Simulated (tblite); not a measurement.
**Molecular dynamics, with input and output: C2H14N2OSi2 (part 1 of 2)**

The run: molecular dynamics of C2H14N2OSi2. Method and program: GFN2-xTB Langevin dynamics, gas phase (tblite 0.8.0).

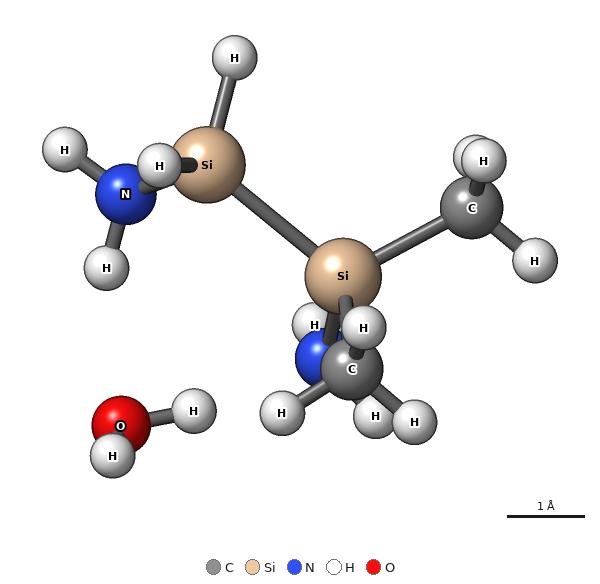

**Figure 1.** The structure as given in the input (ball-and-stick view, seen at a tilt). Bond lengths as drawn: C–H 1.09 Å, C–Si 1.91 Å, H–N 1.01 Å, H–O 0.96 to 0.98 Å, H–Si 1.47 to 1.48 Å, N–Si 1.72 to 1.76 Å and Si–Si 2.31 Å.

Key numbers:

| quantity | value |
| --- | --- |
| outcome | finished |
| mean temperature over the second half | 251 K |
| trajectory | 14 frames kept, 975 fs |
| hardware | 1 CPU thread, shared host |
| wall time | 32 s |
| peak memory | 0.27 GiB |

Input:
```
{"job": {"kind": "md", "xc": "GFN2-xTB", "basis": "xTB", "temperature": 300.0, "steps": 2000}, "charge": 0, "multiplicity": 1, "parts": [{"atoms": "0-17", "charge": 0, "multiplicity": 1}, {"atoms": "18-20", "charge": 0, "multiplicity": 1}]}
C     -0.510476    -1.557610    -1.264368
Si    -0.152636    -0.117846    -0.059407
C     -1.654752     1.064684    -0.170035
N     -0.074152    -0.930705     1.496791
Si     1.856131     0.966493    -0.427729
N      2.872113     0.662017     0.925510
H     -0.598292    -1.189114    -2.281800
H      0.282077    -2.300394    -1.256842
H     -1.439258    -2.068591    -1.023860
H     -1.730901     1.511217    -1.157071
H     -1.571794     1.877763     0.546545
H     -2.592816     0.550262     0.026404
H     -0.850037    -1.522134     1.759703
H      0.168202    -0.351653     2.287011
H      2.430234     0.585924    -1.738964
H      1.745981     2.432412    -0.469228
H      3.766400     1.122971     0.980274
H      2.960740    -0.287701     1.263912
O      2.410163    -2.281209     1.501808
H      1.506470    -1.914872     1.547021
H      2.430934    -2.852203     0.732242
```

The first line tells a small driver script what to run in tblite; the rest is the geometry in Å.

Command:
```bash
OMP_NUM_THREADS=1 python <driver script> task.json out
```

The program's output:
```
t/fs     T/K      E/eV
    0.0   326.1   -674.59935
   75.0   183.1   -673.99405
  150.0   320.9   -673.78064
  225.0   476.6   -673.79611
  300.0   436.3   -673.75350
  375.0   402.0   -673.91173
  450.0   264.3   -673.71601
  525.0   293.3   -673.89138
  600.0   231.8   -673.85360
  675.0   220.5   -673.83455
  750.0   270.9   -673.79252
  825.0   206.8   -673.89045
  900.0   278.6   -673.83916
  975.0   255.2   -673.79947
```

Trajectory as extended XYZ (Å, eV, eV/Å), 14 frames, from step=0 to step=1950:
```
21
Properties=species:S:1:pos:R:3:forces:R:3 step=0 time_fs=0.0 energy=-674.59935 temperature=326.1
C    -1.0464   -1.2433   -1.4176    0.0010  -0.0080  -0.0010
Si   -0.6886    0.1965   -0.2126   -0.0020  -0.0010   0.0030
C    -2.1907    1.3790   -0.3233   -0.0030   0.0020   0.0020
N    -0.6101   -0.6164    1.3436    0.0060  -0.0020  -0.0020
Si    1.3202    1.2808   -0.5810    0.0040   0.0020   0.0030
N     2.3362    0.9763    0.7723   -0.0020  -0.0040  -0.0020
H    -1.1342   -0.8748   -2.4350   -0.0010  -0.0040   0.0030
H    -0.2538   -1.9861   -1.4101   -0.0090   0.0080   0.0000
H    -1.9752   -1.7543   -1.1771    0.0070   0.0040  -0.0030
H    -2.2668    1.8255   -1.3103    0.0000   0.0000   0.0040
H    -2.1077    2.1921    0.3933   -0.0020  -0.0050  -0.0040
H    -3.1287    0.8646   -0.1268    0.0060   0.0030  -0.0020
H    -1.3860   -1.2078    1.6065   -0.0030  -0.0010   0.0020
H    -0.3677   -0.0374    2.1338   -0.0010   0.0010   0.0010
H     1.8943    0.9002   -1.8922    0.0010   0.0010  -0.0010
H     1.2101    2.7467   -0.6225    0.0010   0.0000  -0.0010
H     3.2305    1.4373    0.8270    0.0010   0.0000  -0.0010
H     2.4248    0.0266    1.1107   -0.0010   0.0030   0.0000
O     1.8742   -1.9669    1.3486    0.0000  -0.0030  -0.0090
H     0.9705   -1.6006    1.3938    0.0000  -0.0010  -0.0010
H     1.8950   -2.5379    0.5790   -0.0010   0.0060   0.0090
21
Properties=species:S:1:pos:R:3:forces:R:3 step=150 time_fs=75.0 energy=-673.99405 temperature=183.1
C    -0.8053   -1.1172   -1.4294   -0.2250   0.9570  -0.8720
Si   -0.7294    0.3511   -0.1725    0.6940  -0.7380  -0.1590
C    -2.3552    1.3133   -0.2709   -0.4020   0.6960  -0.2850
N    -0.5620   -0.4756    1.3716   -1.2310  -0.9980   0.7300
Si    1.3384    1.3117   -0.6454   -0.3010   1.0710  -0.4450
N     2.3193    0.7550    0.6300    0.1850  -1.3960   0.6540
H    -1.0576   -0.7380   -2.4304    0.2150   0.2850   0.1910
H     0.1004   -1.6812   -1.5877    0.1900  -0.0930   0.3910
H    -1.6192   -1.7703   -1.2517   -0.5740  -0.8700   0.5620
H    -2.7790    1.0938   -1.2503   -0.1220   0.2140   0.0650
H    -2.2699    2.4150   -0.1840    0.1170  -0.6890  -0.0870
H    -3.0936    1.0092    0.4652    0.0730  -0.1010   0.0580
H    -1.3235   -0.9953    1.8948    0.9630   0.8220  -1.1990
H    -0.0995    0.0633    2.0662    0.3470   0.5590   0.4910
H     1.9232    0.8503   -1.9780   -0.3870   0.4720   0.4640
H     1.3849    2.8885   -0.4458    0.0310  -1.3120  -0.3720
H     3.2841    0.9857    0.5891    0.7420   0.5390   0.0430
H     2.3391   -0.2593    0.8393   -0.3050   0.7870  -0.1420
O     1.6929   -2.1138    1.4804    0.4480   0.9840   0.6140
H     0.9854   -1.4592    1.5996   -0.0250   0.2880   0.1590
H     1.2165   -2.7767    1.0364   -0.4290  -1.4780  -0.8600
21
Properties=species:S:1:pos:R:3:forces:R:3 step=300 time_fs=150.0 energy=-673.78064 temperature=320.9
C    -0.9871   -1.2482   -1.2915    0.4880   0.3320  -0.2890
Si   -0.7093    0.2898   -0.1644    1.1240   0.0190   0.3250
C    -2.1954    1.5074   -0.1196    0.4450   1.3260  -2.2980
N    -0.5899   -0.5353    1.4396   -1.2580   0.2320   0.1660
Si    1.4907    1.3848   -0.5489   -1.6620   0.7280  -0.0840
N     2.7343    0.5044    0.2120   -0.9360  -2.3970  -0.2700
H    -0.9215   -0.9637   -2.3403    0.2140   0.0720   0.0380
H    -0.2298   -1.9976   -1.0959    0.3860   0.1380  -0.0320
H    -1.8935   -1.8012   -1.2233   -0.9990  -0.0410   0.4040
H    -2.9011    1.2955   -0.9431    0.2090  -0.1770   0.4450
H    -1.9826    2.6242   -0.3021    0.0490  -1.6890   0.6820
H    -2.6859    1.3527    0.7899   -0.8450   0.2180   1.1870
H    -1.4987   -0.9665    1.7477    1.2360   0.4950  -0.3670
H    -0.2978    0.0891    2.1931   -0.1280  -0.2760  -0.2700
H     1.6820    1.4480   -1.9852    0.1900  -0.2560  -0.4620
H     1.5560    2.9058   -0.2888   -0.0110  -0.9170   0.2840
H     3.2394    0.9394    0.9298    0.7280   0.3260   0.9600
H     2.4722   -0.5013    0.4680    0.6920   1.8430  -0.3200
O     1.4974   -2.3485    1.4817    2.3200   0.0770  -0.5880
H     0.7768   -1.7590    1.5652   -1.6610   0.8750   0.1500
H     1.2911   -3.2276    1.7224   -0.5810  -0.9290   0.3380
21
Properties=species:S:1:pos:R:3:forces:R:3 step=450 time_fs=225.0 energy=-673.79611 temperature=476.6
C    -1.1022   -1.0712   -1.2248   -0.6760  -1.0700   0.0480
Si   -0.7018    0.4060   -0.1223    0.6990   0.7300   0.5410
C    -2.0484    1.8591   -0.5286    1.3450  -1.2100  -1.0090
N    -0.6400   -0.2006    1.5992    1.4710   0.9980  -0.7500
Si    1.5725    1.1423   -0.4106   -0.4060   0.2370   0.2180
N     2.9699    0.1271   -0.3389   -1.0190  -1.1950   0.4020
H    -1.2790   -0.8135   -2.2640    0.2540   0.1660   0.0340
H    -0.3690   -1.8710   -1.1785    0.4890   0.3400  -0.1480
H    -1.9966   -1.6200   -0.9215   -0.3090   0.3460   0.1580
H    -2.9985    1.5802   -0.9982    0.4210  -0.1720   0.2280
H    -1.5183    2.5350   -1.2172   -0.3380  -0.1860   0.2310
H    -2.2336    2.3861    0.3587   -0.3640   0.7280   1.0510
H    -1.5439   -0.2876    1.9535   -1.6720  -0.4640   0.7350
H    -0.1160    0.3175    2.3385   -0.3910  -0.4060  -1.1940
H     1.7229    1.9050   -1.6374    0.0230   0.0610  -0.3920
H     1.7758    2.1531    0.6302   -0.1060   0.3520   0.3040
H     3.8881    0.4713   -0.1694    0.3930   0.4230  -0.0070
H     2.8162   -0.6599    0.2994    0.1840   0.1660  -0.4370
O     1.2453   -2.4162    1.2710   -2.4670  -0.4500   0.1390
H     0.5039   -1.7572    1.4778    1.2640  -0.4320  -0.2760
H     0.6860   -3.2335    1.1322    1.2060   1.0390   0.1240
21
Properties=species:S:1:pos:R:3:forces:R:3 step=600 time_fs=300.0 energy=-673.75350 temperature=436.3
C    -0.8053   -1.0957   -1.2029   -0.4570  -1.1810  -1.0910
Si   -0.3661    0.4059   -0.1789    0.4480   0.5020   0.5600
C    -1.6170    1.7385   -0.5884   -0.8130   0.6290  -0.0620
N    -0.9003   -0.0805    1.4265   -0.1510  -0.4780   0.5520
Si    1.8392    1.1115   -0.4802   -0.3200   0.1420  -0.9740
N     2.5512   -0.4357   -0.7019    2.1700   0.5160  -1.3800
H    -1.2384   -1.0005   -2.2033   -0.4070   0.8160   0.3060
H     0.0751   -1.6476   -1.5036    0.3530  -0.3730   0.6930
H    -1.5035   -1.7346   -0.6505    0.3600  -0.0980  -0.1540
H    -2.5570    1.5662   -0.0310    0.3420   0.0050  -0.5290
H    -1.8270    1.7066   -1.6690   -0.0240   0.5980   0.6250
H    -1.2717    2.7194   -0.2273   -0.1530  -0.2640  -0.6660
H    -1.8328   -0.5061    1.4746    0.5720   0.4210   0.1090
H    -0.7221    0.4833    2.2532   -0.1460  -0.1600  -0.4190
H     1.9641    1.6899   -1.8985    0.0600  -0.1070   0.9180
H     2.2972    2.1278    0.5154    0.0920  -0.2750  -0.2470
H     3.5282   -0.7344   -0.9814   -1.5040   1.0090   0.3780
H     2.2455   -1.0807   -0.0476   -0.6820  -1.5700   1.4160
O     0.8037   -2.2269    1.2793    2.7210  -0.7750  -0.2660
H     0.2072   -1.6084    1.6373   -1.6270   0.7720   0.2970
H     0.4694   -3.0144    0.8783   -0.8350  -0.1290  -0.0640
21
Properties=species:S:1:pos:R:3:forces:R:3 step=750 time_fs=375.0 energy=-673.91173 temperature=402.0
C    -0.8474   -0.9211   -1.3091   -1.4300  -1.2350  -1.6790
Si   -0.3548    0.5395   -0.2740   -0.2940   0.8470  -1.0760
C    -1.3124    2.1404   -0.8660    0.1660  -0.2920   0.7610
N    -0.9146   -0.0306    1.2215    0.0990   0.2060   1.9610
Si    1.8717    0.7559   -0.5009    0.8180   0.3440  -0.2240
N     2.5638   -0.8023   -0.6673    1.1810   0.4490  -1.5710
H    -1.1091   -0.5582   -2.3201    0.2810  -0.2260   0.2900
H    -0.0490   -1.6343   -1.4365    0.3900   0.0210  -0.0400
H    -1.7211   -1.5605   -1.0455    0.4110   0.7120   0.2860
H    -1.7440    2.4409    0.1018   -0.1950   0.3770  -0.5530
H    -2.1451    1.9360   -1.5675    0.7640   0.3810   0.3570
H    -0.6366    2.9615   -1.1829   -0.7050  -0.6530  -0.1010
H    -1.8781   -0.3051    1.3154   -0.1080   0.0190   0.0960
H    -0.6246    0.5257    2.0315   -0.3440  -0.4610  -0.2630
H     2.1472    1.3201   -1.8476    0.0430   0.0490   0.2420
H     2.5245    1.6408    0.4984   -0.0090  -0.0360  -0.0910
H     3.4172   -0.8930   -1.2723   -1.1870  -0.0380   1.1210
H     2.5371   -1.4520    0.0789    0.0500  -0.5300   0.4900
O     1.1455   -2.3607    1.5708   -1.2660  -0.1070  -0.3210
H     0.2507   -2.2336    1.1732    1.0320   0.2340   0.0710
H     0.9264   -2.8144    2.3853    0.3020  -0.0590   0.2430
21
Properties=species:S:1:pos:R:3:forces:R:3 step=900 time_fs=450.0 energy=-673.71601 temperature=264.3
C    -1.4625   -0.8709   -1.6798    0.0250   0.3890   0.3880
Si   -0.4634    0.3874   -0.5860    0.2190  -0.1990  -0.7710
C    -1.0316    2.1475   -1.1524    2.4130   0.0750   1.4030
N    -0.7359    0.2104    1.1052    0.7480  -0.7670  -0.6490
Si    1.8427    0.3805   -0.6088   -0.5850   0.4020   0.3630
N     2.4751   -1.1597   -0.9271   -0.6390  -0.7680   0.2140
H    -1.4737   -0.5231   -2.6989    0.3220   0.0120  -0.3640
H    -1.2123   -1.9189   -1.6648    0.6370  -0.1120   0.0510
H    -2.4931   -0.8735   -1.4007   -0.8070   0.2350   0.4410
H    -0.8957    2.7993   -0.2207   -0.7380  -0.5590  -1.5730
H    -1.9422    2.1706   -1.6476   -1.8560   0.3190  -0.0880
H    -0.3329    2.5138   -1.9085    0.1610   0.0830   0.2700
H    -1.6501    0.2450    1.4344   -1.5820   0.0920   0.7790
H    -0.1034    0.6975    1.6923    0.2940   0.3440   0.5540
H     2.1313    1.3290   -1.6501    0.4070   0.2300  -0.8400
H     2.5050    1.1461    0.4755   -0.0100  -0.3370   0.2590
H     3.3187   -1.2634   -1.4191    0.9970  -0.0790  -0.4530
H     2.0961   -2.0710   -0.6885    0.0450   0.5780   0.0610
O     0.9387   -2.4673    1.9346    0.3430  -0.9700  -1.2800
H     0.5726   -2.4426    1.0196    0.1260   0.4330   1.3270
H     0.5754   -1.8111    2.5075   -0.5200   0.5970  -0.0940
```

Hardware: one thread of Arm Neoverse N1. The machine was shared with other jobs.
